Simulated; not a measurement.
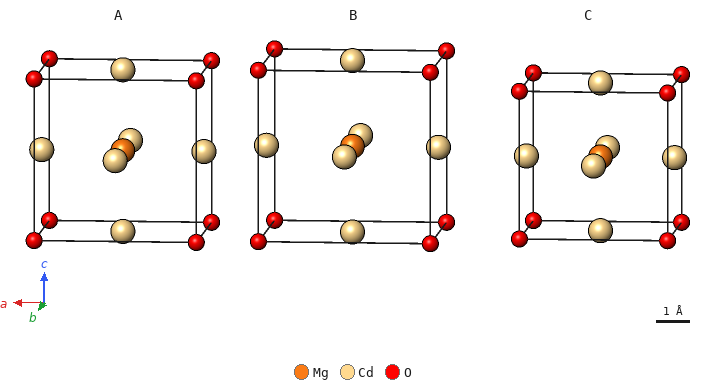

3 geometries from one relaxation of a crystal of MgCd₃O (a generated structure, set up in Pm-3m) (coarse preliminary run), in shuffled order. A ball-and-stick model of the cell of the calculation, seen from a free direction.

The calculation used DFT PBE, scalar-relativistic, plane waves, PAW. Settings: plane-wave cutoff 420 eV; k-point mesh 4 × 4 × 4; occupations gaussian; smearing width 0.1 eV; no spin polarisation; cell and atoms relaxed; force threshold 0.04 eV/Å; at most 70 steps.

### Order the frames from highest to lowest energy.

C, A, B. They are steps 0, 2, 7, at +2.038 eV per cell of the calculation, +0.347 eV per cell of the calculation relative to the last. No atom moves by more than 0.005 Å relative to the cell. The drawn cell changes as follows: a = b = c 4.632 → 5.376 Å (+16.1 %); the volume changes by +56.3 %. Some distances before and after: Cd–Mg 2.316 → 2.688 Å. The space group stays Pm-3m (No. 221). The energy falls by 2.038 eV per cell of the calculation in 5 accepted moves (7 points after the start). All forces vanish by symmetry, so only the cell relaxes. Pressure: 18.58 GPa at the start and 0.05 GPa at the end. The SCF was repeated twice at an unchanged geometry on a basis and grid sized afresh for the cell, which shifted the energy by 0.178 eV per cell of the calculation at most.

Limits of the set-up: without a dispersion correction the spacing of layers or molecules that only dispersion holds together is unreliable.

Run time: the PBE cell relaxation behind this (5 atoms in its input) took 58 s on one thread of Intel Xeon at 2.5 GHz (Skylake/Cascade Lake), with a peak memory of 0.43 GiB. The command was `dft run input.yaml --threads 1 --pin off --max-ram 2560MiB --backend cpu --events-out ev --progress --plain --runs-dir out`. The host was shared with other jobs. The program was a development build.
